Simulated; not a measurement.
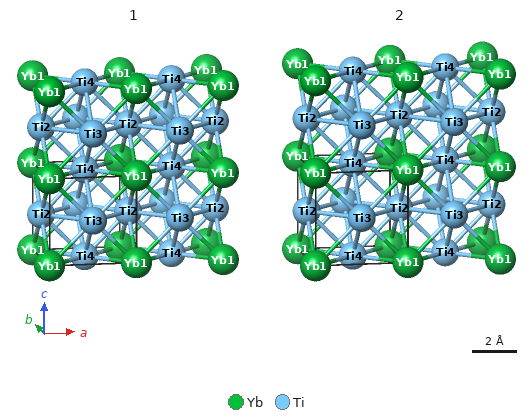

Two geometries of solid YbTi3 (a generated structure, set up in Pm-3m) (coarse preliminary run), drawn at one scale. One is the start of a relaxation, the other its converged end. The picture is a ball-and-stick view of the cell of the calculation, repeated 2 × 1 × 2 with one cell outlined, seen slightly off an axis.

The calculation used DFT PBE, scalar-relativistic, plane waves, PAW. (plane-wave cutoff 420 eV; k-point mesh 4 × 4 × 4; occupations gaussian; smearing width 0.1 eV; no spin polarisation; cell and atoms relaxed; force threshold 0.04 eV/Å; at most 70 steps)

### Which of the two is the end point?

Structure 2 is the relaxed one. No atom moves by more than 0.005 Å relative to the cell. The drawn cell changes as follows: a = b = c 4.028 → 4.283 Å (+6.3 %); the volume changes by +20.3 %. Some distances before and after: Yb1–Ti2 2.848 → 3.029 Å, Ti2–Ti3 2.848 → 3.029 Å. The space group stays Pm-3m (No. 221). After 3 accepted moves (4 points after the start) the energy has fallen by 0.709 eV per cell of the calculation. All forces vanish by symmetry, so only the cell relaxes. The pressure goes from 19.67 to 0.22 GPa. At 1 point the geometry stayed and the basis and grid were re-selected for the new cell (energy shift of 5.0 meV per cell of the calculation at most each time). Cost: 13 s on 1 thread of Arm Neoverse V1, on a shared host, peak memory 0.35 GiB.

Limits of the set-up: the k-point mesh is coarse for a cell with partly filled bands; 4f states are treated without a Hubbard U.
